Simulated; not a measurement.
# Run report: Zr2Si3, single-point calculation

Zr2Si3 (Pmmm, 5 atoms in the cell), computed with DFT PBE, scalar-relativistic, plane waves, PAW, no spin polarisation.

The structure was made by a generator, so it may or may not be a known phase. Figures and captions count atoms from 1; the log counts them from 0 in places.

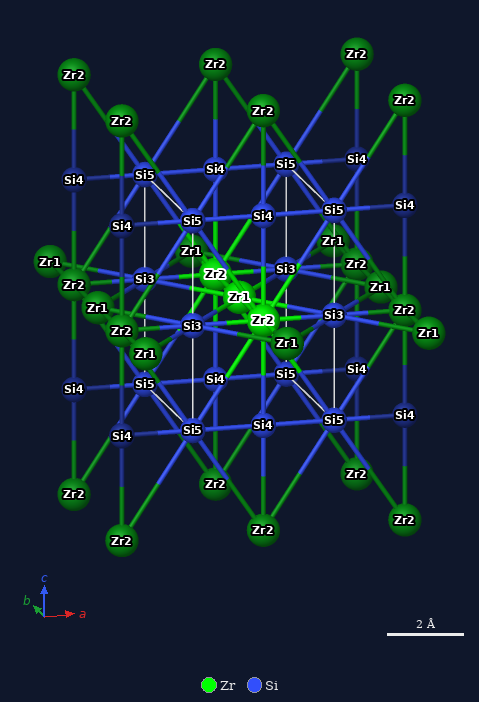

Fig. 1: The structure as given in the input (ball-and-stick view of the cell of the calculation, seen slightly off an axis; neighbours outside the cell are drawn fainter; atoms are numbered from 1 in the order of the input). An atom can appear more than once, as a periodic image.

### Input
```yaml
crystal:
  lattice:
    - [3.87176426, 0.0, 0.0]
    - [0.0, 4.76300038, 0.0]
    - [0.0, 0.0, 5.74189934]
  atoms:
    - { symbol: Zr, position: [0.5, 0.5, 0.5] }
    - { symbol: Zr, position: [0.5, 0.0, 0.5] }
    - { symbol: Si, position: [0.0, 0.0, 0.5] }
    - { symbol: Si, position: [0.5, 0.0, 0.0] }
    - { symbol: Si, position: [0.0, 0.0, 0.0] }
basis:
  ecutwfc: 420
kpoints:
  mp_grid: { grid: [4, 4, 4] }
hamiltonian:
  xc: pbe
scf:
  occupations: { method: gaussian, width: 0.1 }
  lower_state_search: "off"
output:
  forces: true
  stress: true
  eigenvalues: true
```

Run as:
```bash
dft run input.yaml --threads 1 --pin off --max-ram 2560MiB --backend cpu --events-out ev --progress --plain --runs-dir out
```

### The program's output
```
Engine: dft, x86_64-unknown-linux-gnu
Pseudopotentials: kind: paw
Pseudopotential: Zr, paw, valence charge 12, recommended cutoff 420 eV (normal), Zr.paw
Pseudopotential: Si, paw, valence charge 4, recommended cutoff 420 eV (normal), Si.paw
Functional definition: PBE
  parameter kappa = 0.804
  parameter beta = 0.06672455060314922
  exchange = pbe_x(kappa = kappa, mu = beta*pi^2/3)
  correlation = pbe_c(beta = beta)
Crystal: 5 atoms, lattice volume = 105.888 Å³
Basis set: ecut = 420 eV, 2073 PW (Γ), exchange–correlation on 54×64×80 points (8 copies of the dense FFT grid, shifted against one another)
Bands: 23, of which v1, the nominal top of the filled ones, is band 18 counted from 1 (17 counted from 0)
Symmetry: 8 space group operations
Space group: Pmmm (ITA 47), of the structure as read, at distance tolerance 4.7e-5 Å
k-points: 27 of 64
Non-local potential: Zr, projectors of the file, l = 0: 3, l = 1: 2, l = 2: 2, l = 3: 2
Non-local potential: Si, projectors of the file, l = 0: 2, l = 1: 2, l = 2: 2
PAW form: soft (Blöchl's): semilocal exchange-correlation on the pseudo side does not see the compensation charge
PAW one-centre angular grid: Zr, 590 points (default); XC on 64 Gauss nodes
PAW one-centre angular grid: Si, 110 points (default); XC on 64 Gauss nodes
Initial density: superposition of atomic densities (neutral atoms: chi_scale 0, normalization atom), corrected by the library's trained network
Initial wavefunctions: pseudopotential atomic-orbital guess
Functional: x = pbe(κ = 0.804, μ = 0.2195149727645171), c = pbe(β = 0.06672455060314922)
SCF iter   1: F=—  HF=-10260.781215 eV  |F-HF|=—  |Δ(HF+E_count)|=         —  Δρ=1.60e-2  dr2=8.70e-1  ethr=1.77e-3  ⟨swp⟩=6.0  Hψ=3226  notcnv=0
preconditioner: auto → Kerker (q_TF=auto, 2.279 Å⁻¹)  [metal: Δε(μ)=0.028 eV  Ē_g=5.568 eV  σ=0.100 eV  W_gap=0.16  n_scr=20 (ndim 8)  ℏωp=16.1 eV  f_vac=0.000  D(μ)=4.55/eV (n_scr^D=38)]
SCF iter   2: F=—  HF=-10260.671403 eV  |F-HF|=—  |Δ(HF+E_count)|=   1.10e-1  Δρ=7.14e-3  dr2=6.75e-2  ethr=1.77e-3  ⟨swp⟩=2.0  Hψ=917  notcnv=0  defer=7
SCF iter   3: F=—  HF=-10260.662707 eV  |F-HF|=—  |Δ(HF+E_count)|=   8.70e-3  Δρ=3.46e-3  dr2=1.42e-2  ethr=1.87e-4  ⟨swp⟩=1.3  Hψ=620  notcnv=0  defer=9
SCF iter   4: F=—  HF=-10260.660716 eV  |F-HF|=—  |Δ(HF+E_count)|=   1.99e-3  Δρ=6.56e-4  dr2=8.29e-4  ethr=3.95e-5  ⟨swp⟩=2.8  Hψ=1087  notcnv=0  defer=9
SCF iter   5: F=—  HF=-10260.660928 eV  |F-HF|=—  |Δ(HF+E_count)|=   2.11e-4  Δρ=2.15e-4  dr2=1.27e-4  ethr=2.30e-6  ⟨swp⟩=2.2  Hψ=789  notcnv=0  defer=9
SCF iter   6: F=—  HF=-10260.660962 eV  |F-HF|=—  |Δ(HF+E_count)|=   3.40e-5  Δρ=7.15e-5  dr2=1.42e-5  ethr=3.54e-7  ⟨swp⟩=2.1  Hψ=779  notcnv=0  defer=9
SCF iter   7: F=—  HF=-10260.661119 eV  |F-HF|=—  |Δ(HF+E_count)|=   1.58e-4  Δρ=2.68e-5  dr2=2.27e-6  ethr=3.93e-8  ⟨swp⟩=2.1  Hψ=850  notcnv=0  defer=12
SCF iter   8: F=—  HF=-10260.661120 eV  |F-HF|=—  |Δ(HF+E_count)|=   4.80e-7  Δρ=9.42e-6  dr2=1.71e-7  ethr=6.30e-9  ⟨swp⟩=2.0  Hψ=842  notcnv=0  defer=12
SCF iter   9: F=-10260.661120 eV  HF=-10260.661120 eV  |F-HF|=1.59e-8  |Δ(HF+E_count)|=   1.71e-7  Δρ=2.92e-6  dr2=1.56e-8  ethr=2.78e-10  ⟨swp⟩=7.0  Hψ=2430  notcnv=0
SCF 1 converged in 9 iterations: F = -10260.661120 eV  dr2 = 1.56e-8
  greatest PAW one-centre occupation: 0.997 electrons in one spin orbital (limit 2), on the Zr atom at site 1 (counted from 0), in its partial waves of l = 0
SCF converged after 9 iterations
Free energy (F): -10260.661120 eV
Harris-Foulkes:  -10260.661120 eV  (|F-HF|=1.59e-8)
Internal energy: -10260.635624 eV  (E = F + TS)
E sigma→0 (E₀):  -10260.648372 eV
Entropy (-TS):   -0.025496 eV (-5.099 meV/atom)
Fermi energy:    9.525700 eV
--- Per-component energies (eV) ---
  E_band       = -251.494940
  E_kinetic    = 826.417406
  E_local      = -2504.584915  (includes V_loc(G=0)·N_el)
  E_nonlocal   = 257.114528
  E_hartree    = 939.888021
  E_xc         = -499.576769
  E_vxc        = -536.131110  (∫ρ·V_xc dr)
  E_paw        = -7451.804560  (= ΣΔE_a)
  E_vpaw       = -174.083518  (= ΣTr[D̂ρ^β])
  E_aug_tail   = 0.000075  (compensation charges beyond the density's cutoff)
  E_ewald      = -1828.089411
  E_smearing   = -0.025496  (= −TS)
  E_closure    = 0.000000  (closes the sum)
  Σ components = -10260.661120   (vs F -10260.661120, Δ=0.00e0)
--- Forces (eV/Å), atoms counted from 1 ---
  atom   1  Zr     0.00000000     0.00000000    -0.00000000
  atom   2  Zr     0.00000000     0.00000000    -0.00000000
  atom   3  Si     0.00000000     0.00000000    -0.00000000
  atom   4  Si    -0.00000000     0.00000000     0.00000000
  atom   5  Si    -0.00000000     0.00000000    -0.00000000
  max |Σ_I F_I| component: 1.25e-28 eV/Å
--- Stress (GPa, compression-positive) ---
      113.451520       0.000000       0.000000
        0.000000      19.226007       0.000000
        0.000000       0.000000      -6.519582
  P = ⅓ Tr σ = 42.0526 GPa (420.526 kbar)
--- Band table (eV; the first three rows and the last of 27) ---
  k-point 0: bands = ["-39.7985", "-37.7404", "-19.4114", "-18.0195", "-17.8860", "-17.1683", "-15.7999", "-14.2684", "-2.3360", "1.4022", "4.7440", "4.9486", "6.4952", "6.8028", "7.1373", "7.2612", "8.4682", "8.6761", "9.1584", "9.5118", "10.2542", "11.4997", "11.8198"]
  k-point 1: bands = ["-39.7985", "-37.7404", "-19.4114", "-18.0194", "-17.8864", "-17.1683", "-15.8021", "-14.2684", "-2.1842", "1.0221", "4.8430", "5.0463", "6.0548", "6.8075", "7.3134", "7.8515", "8.7946", "9.1072", "9.2916", "9.3597", "9.4782", "10.7993", "11.8633"]
  k-point 2: bands = ["-39.7985", "-37.7403", "-19.4113", "-18.0194", "-17.8868", "-17.1683", "-15.8042", "-14.2684", "-2.0039", "0.6459", "4.7483", "5.3945", "5.8225", "6.8122", "7.3650", "8.3336", "8.6567", "8.9045", "9.0446", "9.6298", "10.2527", "11.1109", "11.5653"]
  k-point 26: bands = ["-39.6971", "-37.8578", "-17.8824", "-17.8240", "-17.8206", "-17.7067", "-16.3174", "-15.8801", "0.0311", "0.4439", "3.6285", "5.4747", "6.4039", "7.0663", "7.3456", "7.4426", "7.4644", "9.3867", "10.2054", "10.2674", "10.7978", "11.9301", "11.9964"]
```

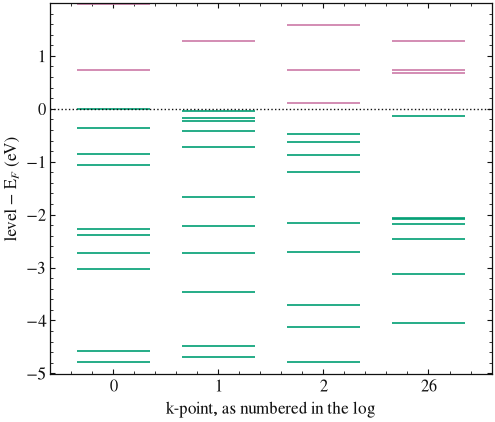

Fig. 2: Kohn–Sham levels near the Fermi level (dotted) at the few k-points that the log prints; levels within 0.02 eV of each other stand side by side. The system is metallic on the full mesh.

### Summary

```tsv
quantity	value
outcome	converged
space group (tolerance 0.01 Å)	Pmmm (47)
electrons treated	36
free energy	−10260.6611 eV
Fermi energy	9.526 eV
gap on the k-point mesh	none (metallic)
pressure	42.05 GPa
largest force (length of the vector)	under 0.001 eV/Å
hardware	1 thread of Intel Xeon @ 2.50GHz (Skylake/Cascade Lake), 189 GiB of memory available, shared host
wall time	6.3 s
peak memory	0.39 GiB
```
